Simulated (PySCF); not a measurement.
# NMR shielding calculation of C₃H₄BrCl

System: C₃H₄BrCl (2-bromo-3-chloro-1-propene), SMILES C=C(Br)CCl.
Method: GIAO KT2/pcSseg-1 NMR shielding, non-relativistic, gas phase (PySCF 2.14.0).

The geometry comes from this level: GFN2-xTB, MD frame at 3600 fs, 300 K. Figures and captions count atoms from 1; the log counts them from 0 in places.

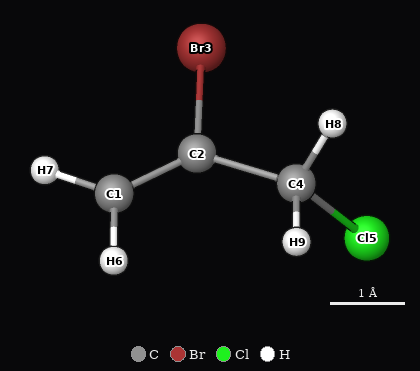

Fig. 1: The structure as given in the input (ball-and-stick view, seen at a tilt; atoms are numbered from 1 in the order of the input).

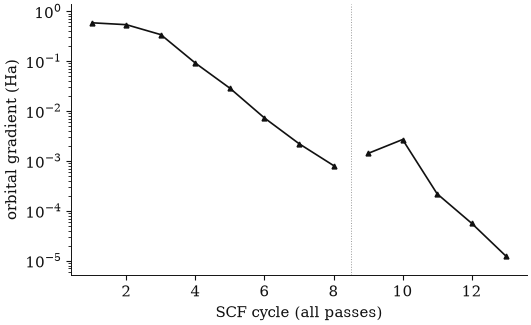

Fig. 2: Convergence of the self-consistent field: orbital gradient against the SCF cycle. The dotted line marks the change from a coarse to the final integration grid. The first 8 cycles use a coarse grid, the final grid takes over at cycle 9, and the field converges after 13 cycles in all.

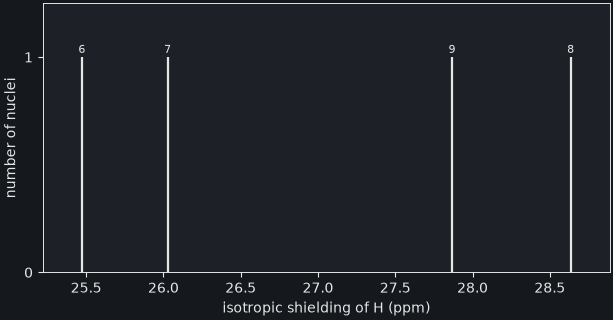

Fig. 3: Isotropic shieldings of the hydrogen nuclei in this fixed geometry, labelled by atom number; shielding grows to the right, so chemical shift grows to the left. The least shielded is H6 (25.5 ppm), the most shielded H8 (28.6 ppm).

The input and output of the run follow.

**Input**
```
{"job": {"kind": "nmr", "xc": "KT2", "basis": "pcSseg-1", "pop": false}, "charge": 0, "multiplicity": 1}
C      0.763864     2.456648     0.217210
C      0.660814     1.238132    -0.264570
Br    -0.409274     0.827135    -1.732690
C      1.394418     0.050146     0.249264
Cl     0.247286    -1.152016     1.012802
H      1.312727     2.654165     1.150172
H      0.161596     3.263921    -0.177042
H      1.963985    -0.378097    -0.518584
H      2.025605     0.249861     1.065971
```

The first line tells a small driver script what to run in PySCF; the rest is the geometry in Å.

Command:
```bash
OMP_NUM_THREADS=1 python <driver script> task.json out
```

**Output**
```
coarse grid: 39080 points
cycle   1  E = -3165.9386412585  dE = -6.895e-01  |g| = 5.887e-01  |ddm| = 2.957e+00
cycle   2  E = -3165.8976352967  dE =  4.101e-02  |g| = 5.396e-01  |ddm| = 8.541e-01
cycle   3  E = -3165.9401315604  dE = -4.250e-02  |g| = 3.403e-01  |ddm| = 8.143e-01
cycle   4  E = -3165.9719937600  dE = -3.186e-02  |g| = 9.152e-02  |ddm| = 3.988e-01
cycle   5  E = -3165.9740048908  dE = -2.011e-03  |g| = 2.870e-02  |ddm| = 1.089e-01
cycle   6  E = -3165.9742290804  dE = -2.242e-04  |g| = 7.278e-03  |ddm| = 4.070e-02
cycle   7  E = -3165.9742404696  dE = -1.139e-05  |g| = 2.226e-03  |ddm| = 1.018e-02
cycle   8  E = -3165.9742416902  dE = -1.221e-06  |g| = 8.105e-04  |ddm| = 3.041e-03
final grid: 79936 points
cycle   9  E = -3165.9742650760  dE =  3.725e-07  |g| = 1.418e-03  |ddm| = 2.337e-03
cycle  10  E = -3165.9742635739  dE =  1.502e-06  |g| = 2.691e-03  |ddm| = 4.374e-03
cycle  11  E = -3165.9742656180  dE = -2.044e-06  |g| = 2.200e-04  |ddm| = 3.014e-03
cycle  12  E = -3165.9742656277  dE = -9.638e-09  |g| = 5.647e-05  |ddm| = 2.735e-04
cycle  13  E = -3165.9742656285  dE = -8.599e-10  |g| = 1.228e-05  |ddm| = 5.768e-05
converged SCF energy = -3165.9742656285

GIAO shielding tensors (ppm)
atom      isotropic    diamagn.    paramagn.     s11        s22        s33       span
  0 C       68.808     251.364    -182.556    -21.510     90.355    137.579    159.089
  1 C       42.785     257.209    -214.423    -49.157     67.232    110.281    159.438
  2 Br    1999.921    3126.298   -1126.377   1480.469   1722.009   2797.285   1316.816
  3 C      128.552     246.056    -117.504    105.092    133.653    146.910     41.819
  4 Cl     757.199    1148.997    -391.798    526.384    671.116   1074.098    547.714
  5 H       25.472      28.676      -3.203     22.111     23.938     30.368      8.258
  6 H       26.027      29.027      -3.000     22.926     23.279     31.877      8.950
  7 H       28.635      29.442      -0.807     23.927     28.350     33.628      9.701
  8 H       27.867      30.755      -2.888     21.399     28.013     34.191     12.792
```

**Results in brief**

| quantity | value |
| --- | --- |
| outcome | converged |
| total energy | −3165.974266 hartree |
| HOMO | −6.50 eV |
| LUMO | −1.94 eV |
| dipole moment | 2.31 D |
| isotropic shielding, C | 42.8 to 128.6 ppm |
| isotropic shielding, Br | 1999.9 ppm |
| isotropic shielding, Cl | 757.2 ppm |
| isotropic shielding, H | 25.5 to 28.6 ppm |
| hardware | 1 CPU thread, shared host |
| wall time | 14 s |
| peak memory | 0.61 GiB |

**Remarks**

Spin–orbit coupling is left out, which matters for the heavy atoms.

Hardware: one thread of AMD EPYC 7B13. The machine was shared with other jobs.
